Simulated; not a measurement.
# Y5N: one candidate of a structure search, part 2 of 3

The task: take a trial cell of Y5N to zero force and stress.

DFT PBE, scalar-relativistic, plane waves, PAW. Earlier steps stand in the parts before.

## (4) Coarse relaxation

input.yaml reads:

```yaml
crystal:
  lattice:
    - [0.0, 4.07664704, 4.07664704]
    - [4.07664704, 0.0, 4.07664704]
    - [4.07664704, 4.07664704, 0.0]
  atoms:
    - { symbol: "Y", position: [0.09738612, 0.09738612, 0.09738612] }
    - { symbol: "Y", position: [0.09738612, 0.09738612, 0.70784165] }
    - { symbol: "Y", position: [0.09738612, 0.70784165, 0.09738612] }
    - { symbol: "Y", position: [0.70784165, 0.09738612, 0.09738612] }
    - { symbol: "Y", position: [0.5, 0.5, 0.5] }
    - { symbol: "N", position: [0.75, 0.75, 0.75] }
basis:
  ecutwfc: 420
kpoints:
  mp_grid: { grid: [4, 4, 4] }
hamiltonian:
  xc: pbe
scf:
  occupations: { method: gaussian, width: 0.1 }
  lower_state_search: "off"
output:
  forces: true
  stress: true
  eigenvalues: true
relax:
  adjacent_minimum: "off"
  f_tol: 0.04
  max_steps: 70
  cell: { stress_tol: 0.4 }
```

On the command line:

```sh
dft run input.yaml --threads 1 --pin off --max-ram 2560MiB --backend cpu --events-out ev --progress --plain --runs-dir out
```

Output:

```text
Warning: RAYON_NUM_THREADS=1 ignored (pool sized by the plan → 1); use --threads N
Engine: dft, x86_64-unknown-linux-gnu
Pseudopotentials: kind: paw
Pseudopotential: Y, paw, valence charge 11, recommended cutoff 420 eV (normal), Y.paw
Pseudopotential: N, paw, valence charge 5, recommended cutoff 420 eV (normal), N.paw
Functional definition: PBE
  parameter kappa = 0.804
  parameter beta = 0.06672455060314922
  exchange = pbe_x(kappa = kappa, mu = beta*pi^2/3)
  correlation = pbe_c(beta = beta)
Crystal: 6 atoms, lattice volume = 135.500 Å³
Basis set: ecut = 420 eV, 2685 PW (Γ), exchange–correlation on 80×80×80 points (8 copies of the dense FFT grid, shifted against one another)
Bands: 36, of which v1, the nominal top of the filled ones, is band 30 counted from 1 (29 counted from 0)
Symmetry: 24 space group operations
Space group: F-43m (ITA 216), of the structure as read, at distance tolerance 5.1e-5 Å
k-points: 8 of 64 (time reversal used)
Non-local potential: Y, projectors of the file, l = 0: 3, l = 1: 2, l = 2: 2, l = 3: 1
Non-local potential: N, projectors of the file, l = 0: 2, l = 1: 2, l = 2: 1
PAW form: soft (Blöchl's): semilocal exchange-correlation on the pseudo side does not see the compensation charge
PAW one-centre angular grid: Y, 590 points (default); XC on 64 Gauss nodes
PAW one-centre angular grid: N, 110 points (default); XC on 64 Gauss nodes
Initial density: superposition of atomic densities (neutral atoms: chi_scale 0, normalization atom), corrected by the library's trained network
Initial wavefunctions: pseudopotential atomic-orbital guess
Functional: x = pbe(κ = 0.804, μ = 0.2195149727645171), c = pbe(β = 0.06672455060314922)
SCF iter   1: F=—  HF=-19610.511648 eV  |F-HF|=—  |Δ(HF+E_count)|=         —  Δρ=2.42e-2  dr2=8.90e-1  ethr=1.77e-3  ⟨swp⟩=7.8  Hψ=1279  notcnv=0
preconditioner: auto → Kerker (q_TF=auto, 2.382 Å⁻¹)  [metal: Δε(μ)=0.093 eV  Ē_g=3.738 eV  σ=0.100 eV  W_gap=0.41  n_scr=26 (ndim 8)  ℏωp=14.3 eV  f_vac=0.000  D(μ)=5.10/eV (n_scr^D=50)]
SCF iter   2: F=—  HF=-19610.329445 eV  |F-HF|=—  |Δ(HF+E_count)|=   1.82e-1  Δρ=1.27e-2  dr2=2.18e-1  ethr=1.48e-3  ⟨swp⟩=1.9  Hψ=385  notcnv=0  defer=1
SCF iter   3: F=—  HF=-19610.281459 eV  |F-HF|=—  |Δ(HF+E_count)|=   4.80e-2  Δρ=1.81e-3  dr2=6.28e-3  ethr=3.64e-4  ⟨swp⟩=2.0  Hψ=515  notcnv=0  defer=4
SCF iter   4: F=—  HF=-19610.281448 eV  |F-HF|=—  |Δ(HF+E_count)|=   1.08e-5  Δρ=5.08e-4  dr2=5.36e-4  ethr=1.05e-5  ⟨swp⟩=2.1  Hψ=375  notcnv=0  defer=4
SCF iter   5: F=—  HF=-19610.281462 eV  |F-HF|=—  |Δ(HF+E_count)|=   1.44e-5  Δρ=1.02e-4  dr2=1.78e-5  ethr=8.93e-7  ⟨swp⟩=2.0  Hψ=344  notcnv=0  defer=4
SCF iter   6: F=—  HF=-19610.281461 eV  |F-HF|=—  |Δ(HF+E_count)|=   1.12e-6  Δρ=2.40e-5  dr2=7.83e-7  ethr=2.97e-8  ⟨swp⟩=2.0  Hψ=440  notcnv=0  defer=4
SCF iter   7: F=-19610.281462 eV  HF=-19610.281462 eV  |F-HF|=5.76e-9  |Δ(HF+E_count)|=   1.81e-7  Δρ=4.96e-6  dr2=2.76e-8  ethr=1.67e-10  ⟨swp⟩=8.6  Hψ=1235  notcnv=0
SCF 1 converged in 7 iterations: F = -19610.281462 eV  dr2 = 2.76e-8
relax step   1: F+E_penalty+E_count = -19610.28146155 eV  Δ(F+E_penalty+E_count) = +0.000e0 eV  max|allowed force component| = 7.825e0 eV/Å  Δτ_max = 0.0000 Å  P = +27.299 GPa  Ω = 135.500 Å³  (7 SCF iters, dr2 threshold 1.00e-7 eV, accepted)
Crystal: 6 atoms, lattice volume = 136.191 Å³
Initial density: handed on by an earlier stage of this run
Initial wavefunctions: those handed on with the density
SCF iter   1: F=—  HF=-19619.967977 eV  |F-HF|=—  |Δ(HF+E_count)|=         —  Δρ=5.95e-2  dr2=1.97e1  ethr=3.10e-3  ⟨swp⟩=6.8  Hψ=1235  notcnv=0
preconditioner: auto → Kerker (q_TF=auto, 2.380 Å⁻¹)  [metal: Δε(μ)=0.062 eV  Ē_g=3.523 eV  σ=0.100 eV  W_gap=0.31  n_scr=26 (ndim 8)  ℏωp=14.2 eV  f_vac=0.000  D(μ)=8.46/eV (n_scr^D=64)]
SCF iter   2: F=—  HF=-19617.505062 eV  |F-HF|=—  |Δ(HF+E_count)|=    2.46e0  Δρ=2.85e-2  dr2=4.47e0  ethr=3.10e-3  ⟨swp⟩=3.0  Hψ=525  notcnv=0  defer=3
preconditioner: auto → Resta (q_TF=auto, 2.380 Å⁻¹)  ε∞=18.2  [insulator: Δε(μ)=0.108 eV  Ē_g=3.431 eV  σ=0.100 eV  W_gap=0.53  n_scr=26 (ndim 8)  ℏωp=14.2 eV  f_vac=0.000  D(μ)=8.37/eV (n_scr^D=64)  ε∞_Penn≈18.2]
SCF iter   3: F=—  HF=-19616.730460 eV  |F-HF|=—  |Δ(HF+E_count)|=   7.75e-1  Δρ=4.79e-3  dr2=4.30e-2  ethr=3.10e-3  ⟨swp⟩=3.0  Hψ=522  notcnv=0  defer=3
SCF iter   4: F=—  HF=-19616.726448 eV  |F-HF|=—  |Δ(HF+E_count)|=   4.01e-3  Δρ=1.69e-3  dr2=4.05e-3  ethr=7.16e-5  ⟨swp⟩=2.1  Hψ=391  notcnv=0  defer=2
SCF iter   5: F=—  HF=-19616.726175 eV  |F-HF|=—  |Δ(HF+E_count)|=   2.73e-4  Δρ=6.21e-4  dr2=5.97e-4  ethr=6.75e-6  ⟨swp⟩=2.1  Hψ=400  notcnv=0  defer=2
SCF iter   6: F=—  HF=-19616.726173 eV  |F-HF|=—  |Δ(HF+E_count)|=   2.34e-6  Δρ=1.07e-4  dr2=2.78e-5  ethr=9.95e-7  ⟨swp⟩=2.0  Hψ=363  notcnv=0  defer=2
SCF iter   7: F=—  HF=-19616.726173 eV  |F-HF|=—  |Δ(HF+E_count)|=   1.83e-7  Δρ=2.53e-5  dr2=1.60e-6  ethr=4.63e-8  ⟨swp⟩=2.4  Hψ=417  notcnv=0  defer=2
SCF iter   8: F=-19616.726172 eV  HF=-19616.726173 eV  |F-HF|=9.82e-8  |Δ(HF+E_count)|=   1.26e-7  Δρ=7.46e-6  dr2=1.58e-7  ethr=1.00e-9  ⟨swp⟩=7.5  Hψ=1138  notcnv=0
SCF 2 converged in 8 iterations: F = -19616.726172 eV  dr2 = 1.58e-7
relax step   2: F+E_penalty+E_count = -19616.72617241 eV  Δ(F+E_penalty+E_count) = -6.445e0 eV  max|allowed force component| = 2.630e0 eV/Å  Δτ_max = 0.1994 Å  P = +14.382 GPa  Ω = 136.191 Å³  energy of the carried Pulay correction = -3.036e-4 eV  (8 SCF iters, dr2 threshold 6.00e-7 eV, accepted)
Crystal: 6 atoms, lattice volume = 157.450 Å³
Basis set: ecut = 420 eV, 3119 PW (Γ), exchange–correlation on 80×80×80 points (8 copies of the dense FFT grid, shifted against one another)
SCF iter   1: F=—  HF=-19619.982770 eV  |F-HF|=—  |Δ(HF+E_count)|=         —  Δρ=4.55e-2  dr2=9.08e0  ethr=3.10e-3  ⟨swp⟩=6.2  Hψ=1024  notcnv=0
preconditioner: auto → Kerker (q_TF=auto, 2.323 Å⁻¹)  [metal: Δε(μ)=0.031 eV  Ē_g=3.407 eV  σ=0.100 eV  W_gap=0.17  n_scr=26 (ndim 8)  ℏωp=13.2 eV  f_vac=0.000  D(μ)=13.58/eV (n_scr^D=168)]
SCF iter   2: F=—  HF=-19619.040046 eV  |F-HF|=—  |Δ(HF+E_count)|=   9.43e-1  Δρ=1.20e-2  dr2=9.51e-1  ethr=3.10e-3  ⟨swp⟩=2.0  Hψ=457  notcnv=0
SCF iter   3: F=—  HF=-19618.898519 eV  |F-HF|=—  |Δ(HF+E_count)|=   1.42e-1  Δρ=4.70e-3  dr2=6.25e-2  ethr=1.59e-3  ⟨swp⟩=2.0  Hψ=386  notcnv=0  defer=1
SCF iter   4: F=—  HF=-19618.884498 eV  |F-HF|=—  |Δ(HF+E_count)|=   1.40e-2  Δρ=1.46e-3  dr2=1.17e-2  ethr=1.04e-4  ⟨swp⟩=2.0  Hψ=373  notcnv=0  defer=1
SCF iter   5: F=—  HF=-19618.882505 eV  |F-HF|=—  |Δ(HF+E_count)|=   1.99e-3  Δρ=6.63e-4  dr2=1.17e-3  ethr=1.95e-5  ⟨swp⟩=2.0  Hψ=364  notcnv=0  defer=1
SCF iter   6: F=—  HF=-19618.882482 eV  |F-HF|=—  |Δ(HF+E_count)|=   2.33e-5  Δρ=1.50e-4  dr2=6.90e-5  ethr=1.94e-6  ⟨swp⟩=1.5  Hψ=350  notcnv=0
SCF iter   7: F=—  HF=-19618.882478 eV  |F-HF|=—  |Δ(HF+E_count)|=   4.04e-6  Δρ=3.22e-5  dr2=2.10e-6  ethr=1.15e-7  ⟨swp⟩=2.0  Hψ=330  notcnv=0
SCF iter   8: F=-19618.882478 eV  HF=-19618.882478 eV  |F-HF|=1.96e-7  |Δ(HF+E_count)|=   4.25e-7  Δρ=9.84e-6  dr2=3.13e-7  ethr=1.00e-9  ⟨swp⟩=6.0  Hψ=1114  notcnv=0
SCF 3 converged in 8 iterations: F = -19618.882478 eV  dr2 = 3.13e-7
relax step   3: F+E_penalty+E_count = -19618.88247827 eV  Δ(F+E_penalty+E_count) = -2.156e0 eV  max|allowed force component| = 1.794e0 eV/Å  Δτ_max = 0.0579 Å  P = +5.716 GPa  Ω = 157.450 Å³  energy of the carried Pulay correction = -8.946e-3 eV  (8 SCF iters, dr2 threshold 6.00e-7 eV, accepted)
[... 12 lines left out ...]
relax step   4: F+E_penalty+E_count = -19620.18911256 eV  Δ(F+E_penalty+E_count) = -1.307e0 eV  max|allowed force component| = 7.822e-2 eV/Å  Δτ_max = 0.1495 Å  P = +1.638 GPa  Ω = 175.021 Å³  energy of the carried Pulay correction = -1.520e-2 eV  (8 SCF iters, dr2 threshold 6.00e-7 eV, accepted)
[... 12 lines left out ...]
relax step   5: F+E_penalty+E_count = -19620.22455544 eV  Δ(F+E_penalty+E_count) = -3.544e-2 eV  max|allowed force component| = 2.640e-2 eV/Å  Δτ_max = 0.0025 Å  P = +0.393 GPa  Ω = 180.818 Å³  energy of the carried Pulay correction = -1.712e-2 eV  (7 SCF iters, dr2 threshold 6.00e-7 eV, accepted)
[... 12 lines left out ...]
relax step   6: F+E_penalty+E_count = -19620.28437076 eV  Δ(F+E_penalty+E_count) = -5.982e-2 eV  max|allowed force component| = 2.631e-2 eV/Å  Δτ_max = 0.0000 Å  P = +0.765 GPa  Ω = 180.818 Å³  stress off target by 7.65e-1 GPa  SCF on the basis re-selected at this cell (its energy is not comparable with the rows above)  (6 SCF iters)
[... 12 lines left out ...]
relax step   7: F+E_penalty+E_count = -19620.29300076 eV  Δ(F+E_penalty+E_count) = -8.630e-3 eV  max|allowed force component| = 7.522e-5 eV/Å  Δτ_max = 0.0011 Å  P = +0.078 GPa  Ω = 184.560 Å³  energy of the carried Pulay correction = -1.222e-3 eV  (6 SCF iters, dr2 threshold 6.00e-7 eV, accepted)
iter 1 solved again at ethr=2.75e-6 eV; its pass at ethr=3.10e-3 eV (dr2=1.65e-3 eV) is discarded
SCF iter   1: F=—  HF=-19620.294037 eV  |F-HF|=—  |Δ(HF+E_count)|=         —  Δρ=3.86e-5  dr2=1.43e-6  ethr=2.75e-6  ⟨swp⟩=3.0  Hψ=1894  notcnv=0
eigensolver tolerance schedule: the retry pair's looser diagonalisation over-reported the residual by 1155.83 of it (diagonalisation noise at an unbounded share of the residual, at the tolerance the schedule requests for it); recorded, not acted on — ethr = c·dr2/N_el stays at c = 1.0e-1
preconditioner: auto → Kerker (q_TF=auto, 2.262 Å⁻¹)  [metal: Δε(μ)=0.055 eV  Ē_g=2.887 eV  σ=0.100 eV  W_gap=0.30  n_scr=26 (ndim 8)  ℏωp=12.2 eV  f_vac=0.000  D(μ)=11.53/eV (n_scr^D=112)]
SCF iter   2: F=—  HF=-19620.294182 eV  |F-HF|=—  |Δ(HF+E_count)|=   1.45e-4  Δρ=1.74e-5  dr2=1.36e-7  ethr=2.38e-9  ⟨swp⟩=2.2  Hψ=396  notcnv=0
SCF iter   3: F=—  HF=-19620.294183 eV  |F-HF|=—  |Δ(HF+E_count)|=   7.26e-7  Δρ=5.91e-6  dr2=3.53e-8  ethr=2.26e-10  ⟨swp⟩=2.0  Hψ=358  notcnv=0
SCF iter   4: F=—  HF=-19620.294183 eV  |F-HF|=—  |Δ(HF+E_count)|=   7.20e-8  Δρ=9.79e-7  dr2=4.23e-9  ethr=5.88e-11  ⟨swp⟩=2.0  Hψ=358  notcnv=0
iter 5 did not close the SCF: its close was put off for the readings that it lacked (scf_convergence_deferred on its scf_iter line)
SCF iter   5: F=-19620.294183 eV  HF=-19620.294183 eV  |F-HF|=3.64e-11  |Δ(HF+E_count)|=  1.38e-10  Δρ=1.55e-7  dr2=7.20e-11  ethr=7.04e-12  ⟨swp⟩=2.0  Hψ=362  notcnv=0
SCF iter   6: F=-19620.294183 eV  HF=-19620.294183 eV  |F-HF|=7.28e-12  |Δ(HF+E_count)|=  3.64e-12  Δρ=5.68e-8  dr2=9.00e-12  ethr=1.00e-12  ⟨swp⟩=1.8  Hψ=662  notcnv=0
SCF 8 converged in 6 iterations: F = -19620.294183 eV  dr2 = 9.00e-12
relax step   8: F+E_penalty+E_count = -19620.29418277 eV  Δ(F+E_penalty+E_count) = -1.182e-3 eV  max|allowed force component| = 6.440e-6 eV/Å  Δτ_max = 0.0000 Å  P = +0.079 GPa  Ω = 184.560 Å³  stress off target by 7.93e-2 GPa  SCF on the basis re-selected at this cell (its energy is not comparable with the rows above)  (6 SCF iters)
basis re-selected at this cell: Δ(F+E_penalty+E_count) = -1.182e-3 eV, ΔP = +0.001 GPa vs the last step (what re-selecting the basis moved, of the pressure what is left beyond the Pulay correction that the steps carried, after the strain that the cell walked since its last selection, with what the two solves' SCF thresholds leave and, on support functions, any second-order correction that the steps lacked; it is no measure of the basis error at this ecutwfc). This SCF's stress stands 7.93e-2 GPa from its target on what of the cell is left free (relax.cell.stress_tol is 4.00e-1 GPa) and its largest allowed force component is 6.44e-6 eV/Å (relax.f_tol is 4.00e-2 eV/Å): within both
SCF converged after 6 iterations
Free energy (F): -19620.294183 eV
Harris-Foulkes:  -19620.294183 eV  (|F-HF|=7.28e-12)
Internal energy: -19620.236524 eV  (E = F + TS)
E sigma→0 (E₀):  -19620.265353 eV
Entropy (-TS):   -0.057659 eV (-9.610 meV/atom)
Fermi energy:    8.247067 eV
--- Per-component energies (eV) ---
  E_band       = -663.749330
  E_kinetic    = 1643.341740
  E_local      = -3562.478533  (includes V_loc(G=0)·N_el)
  E_nonlocal   = 300.219501
  E_hartree    = 1151.654496
  E_xc         = -921.170723
  E_vxc        = -1064.229880  (∫ρ·V_xc dr)
  E_paw        = -14252.614005  (= ΣΔE_a)
  E_vpaw       = -283.911272  (= ΣTr[D̂ρ^β])
  E_aug_tail   = 0.000088  (compensation charges beyond the density's cutoff)
  E_ewald      = -3979.189088
  E_smearing   = -0.057659  (= −TS)
  E_closure    = -0.000000  (closes the sum)
  Σ components = -19620.294183   (vs F -19620.294183, Δ=0.00e0)
--- Forces (eV/Å), atoms counted from 1 ---
  atom   1  Y     -0.00000644    -0.00000644    -0.00000644
  atom   2  Y      0.00000644     0.00000644    -0.00000644
  atom   3  Y      0.00000644    -0.00000644     0.00000644
  atom   4  Y     -0.00000644     0.00000644     0.00000644
  atom   5  Y     -0.00000000     0.00000000    -0.00000000
  atom   6  N      0.00000000    -0.00000000     0.00000000
  max |Σ_I F_I| component: 5.28e-17 eV/Å
--- Stress (GPa, compression-positive) ---
        0.079328      -0.000000      -0.000000
       -0.000000       0.079328      -0.000000
       -0.000000      -0.000000       0.079328
  P = ⅓ Tr σ = 0.0793 GPa (0.793 kbar)
--- Band table (eV; the first three rows and the last of 8) ---
  k-point 0: bands = ["-35.0063", "-34.5297", "-34.3593", "-34.3593", "-34.3593", "-15.3332", "-14.9979", "-14.9979", "-14.9979", "-14.7517", "-14.7517", "-14.7517", "-14.6313", "-14.6313", "-14.1805", "-14.1805", "-14.1805", "-13.9805", "-13.9805", "-13.9805", "-3.5009", "4.2400", "6.1219", "6.6370", "6.6370", "6.6370", "6.9833", "6.9833", "6.9833", "8.3891", "8.3891", "8.5561", "8.5561", "8.5561", "9.4694", "9.4694"]
  k-point 1: bands = ["-35.0061", "-34.5125", "-34.3775", "-34.3593", "-34.3593", "-15.2295", "-14.9926", "-14.9926", "-14.9755", "-14.7322", "-14.7199", "-14.7199", "-14.5894", "-14.5894", "-14.2491", "-14.2491", "-14.1804", "-14.1545", "-13.9990", "-13.9990", "-3.4940", "4.5681", "6.1874", "6.7137", "6.7137", "6.7766", "7.2416", "7.2416", "7.3312", "8.3193", "8.3251", "8.3251", "8.6531", "8.6531", "9.5101", "9.5101"]
  k-point 2: bands = ["-35.0058", "-34.4885", "-34.4024", "-34.3593", "-34.3593", "-15.1215", "-14.9905", "-14.9905", "-14.9470", "-14.6905", "-14.6905", "-14.5695", "-14.4817", "-14.4591", "-14.4591", "-14.4065", "-14.4065", "-14.1803", "-14.0117", "-14.0117", "-3.4875", "5.0330", "6.0643", "6.7983", "6.7983", "7.1306", "7.5299", "7.5299", "7.6102", "8.2339", "8.2339", "8.5187", "8.8873", "8.8873", "8.9002", "9.1869"]
  k-point 7: bands = ["-35.0057", "-34.4519", "-34.4396", "-34.3594", "-34.3594", "-14.9857", "-14.9830", "-14.9625", "-14.8699", "-14.8172", "-14.6511", "-14.6182", "-14.4751", "-14.4641", "-14.4528", "-14.4345", "-14.2747", "-14.2733", "-14.0927", "-14.0915", "-3.4839", "5.8933", "5.9889", "6.1019", "7.2341", "7.3730", "7.3948", "7.7281", "8.1161", "8.1726", "8.2338", "8.3976", "8.4255", "8.7826", "8.9336", "9.4838"]
--- Relaxed structure (6 steps of the walk, 6 accepted, 2 SCFs on fresh bases) ---
  F+E_penalty+E_count = -19620.29418277 eV   max|allowed force component| = 6.440e-6 eV/Å   (the final SCF, on the basis selected at the relaxed cell)
  cell:  # Å, volume = 184.5602 Å³
    - [-1.6712820267897536e-32, 4.518934504833331, 4.518934504833331]
    - [4.518934504833331, -1.5607761458263307e-32, 4.518934504833331]
    - [4.518934504833331, 4.518934504833331, 5.33421759693757e-33]
  atoms:
    - { symbol: Y, position: [0.12593523131735582, 0.12593523131735587, 0.12593523131735584] }
    - { symbol: Y, position: [0.12593523131735584, 0.12593523131735584, 0.6221943060479324] }
    - { symbol: Y, position: [0.12593523131735584, 0.6221943060479324, 0.12593523131735584] }
    - { symbol: Y, position: [0.6221943060479324, 0.12593523131735584, 0.12593523131735584] }
    - { symbol: Y, position: [0.5, 0.5, 0.5] }
    - { symbol: N, position: [0.7499999999999999, 0.7499999999999999, 0.7499999999999999] }
```

Wall time 76 s (1 thread of AMD EPYC (Zen 3), shared host); peak memory 0.41 GiB.

Step by step:

| step | E - E(step 1) (eV/cell) | largest force component (eV/Å) | pressure (GPa) | volume (Å³) |
| --- | --- | --- | --- | --- |
| 1 | 0.0000 | 7.8255 | 27.30 | 135.50 |
| 2 | -6.4447 | 2.6299 | 14.38 | 136.19 |
| 3 | -8.6010 | 1.7942 | 5.72 | 157.45 |
| 4 | -9.9077 | 0.0782 | 1.64 | 175.02 |
| 5 | -9.9431 | 0.0264 | 0.39 | 180.82 |
| 6 | -10.0029 | 0.0263 | 0.76 | 180.82 |
| 7 | -10.0115 | 0.0001 | 0.08 | 184.56 |
| 8 | -10.0127 | 0.0000 | 0.08 | 184.56 |

Step 1 is the start. Steps 6, 8 each repeat the geometry before them on a plane-wave basis chosen anew, so the energy can jump there without any move.

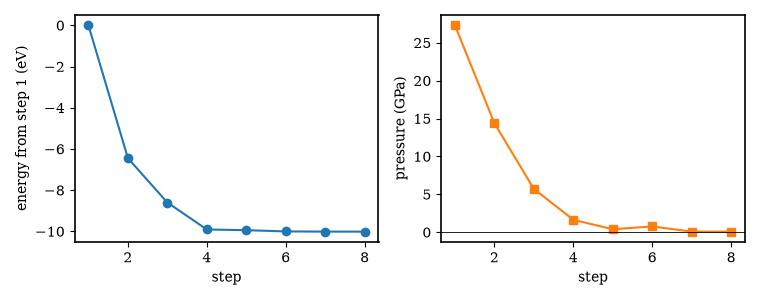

Energy and pressure along the relaxation.

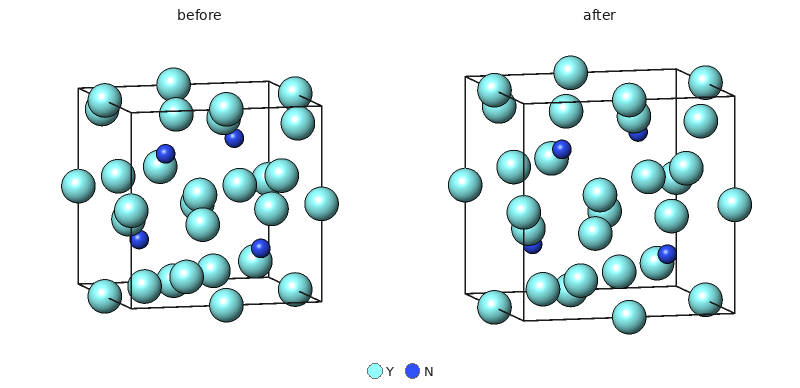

The structure before (left) and after (right) the relaxation, drawn at the same scale.

Lengths and angles in the start's conventional setting:

|  | before | after | change |
| --- | --- | --- | --- |
| a (Å) | 8.153 | 9.038 | +10.8 % |
| b (Å) | 8.153 | 9.038 | +10.8 % |
| c (Å) | 8.153 | 9.038 | +10.8 % |
| volume (Å³/atom) | 22.58 | 30.76 | +36.2 % |
| shortest distance (Å) | 2.246 | 3.171 | +41.2 % |
| space group (0.01 Å) | F-43m | F-43m | same |

The run keeps the 24 symmetry operations of the start, so it could not have lowered the symmetry.

## (5) Spin check on a coarse mesh

input.yaml reads:

```yaml
crystal:
  lattice:
    - [0.0, 4.5189345048, 4.5189345048]
    - [4.5189345048, 0.0, 4.5189345048]
    - [4.5189345048, 4.5189345048, 0.0]
  atoms:
    - { symbol: "Y", position: [0.8740647687, 0.377805694, 0.8740647687] }
    - { symbol: "Y", position: [0.8740647687, 0.8740647687, 0.8740647687] }
    - { symbol: "Y", position: [0.377805694, 0.8740647687, 0.8740647687] }
    - { symbol: "Y", position: [0.8740647687, 0.8740647687, 0.377805694] }
    - { symbol: "Y", position: [0.5, 0.5, 0.5] }
    - { symbol: "N", position: [0.25, 0.25, 0.25], spin: 1.0 }
basis:
  ecutwfc: 420
kpoints:
  mp_grid: { grid: [4, 4, 4] }
hamiltonian:
  xc: pbe
scf:
  occupations: { method: gaussian, width: 0.1 }
  lower_state_search: "off"
output:
  forces: true
  stress: true
  eigenvalues: true
  populations: true
magnetization:
  spin_polarized: true
```

On the command line:

```sh
dft run input.yaml --threads 1 --pin off --max-ram 2560MiB --backend cpu --events-out ev --progress --plain --runs-dir out
```

Output, shortened:

```text
[...]
SCF converged after 27 iterations
Magnetization: -1.4238 μB (29.2881 up, 30.7119 down)
Absolute magnetization: 1.8787 μB (∫|ρ↑−ρ↓|, with the PAW one-centre terms)
Spin contamination: 0.0907 ħ² per cell (⟨S²⟩ above its minimum at these occupations)
[...]
       -0.000000       0.000000      -0.003110
  P = ⅓ Tr σ = -0.0031 GPa (-0.031 kbar)
--- Band table (eV; the first three rows and the last of 16) ---
[...]
--- Löwdin populations: 6 sites ---
  site symbol       q [e]    m [muB]
     0      Y     10.8945    -0.2754
     1      Y     10.8945    -0.2754
     2      Y     10.8945    -0.2754
     3      Y     10.8945    -0.2754
     4      Y     10.5079    -0.4806
     5      N      5.6200     0.2407
  spilling = 0.004902 (of n_electrons = 60.000000)
```

Run time: 58 s. Hardware: 1 thread of AMD EPYC (Zen 3), shared host; peak memory 0.45 GiB.

Per atom:

```tsv
atom	moment in the atom's sphere (μB)	Löwdin electrons
Y1	-0.13	10.89
Y2	-0.13	10.89
Y3	-0.13	10.89
Y4	-0.13	10.89
Y5	-0.36	10.51
N6	0.22	5.62
```

The Löwdin counts miss 0.29 of the 60 electrons, which the atomic orbitals do not span, so they are no charges.

The same cell is solved with trial moments on N. The largest site moment that stays is 0.36 μB and the cell's total 1.42 μB. The workflow keeps spin only above 0.25 μB on a site, so spin is kept from here on.

[end of part 2 of 3]
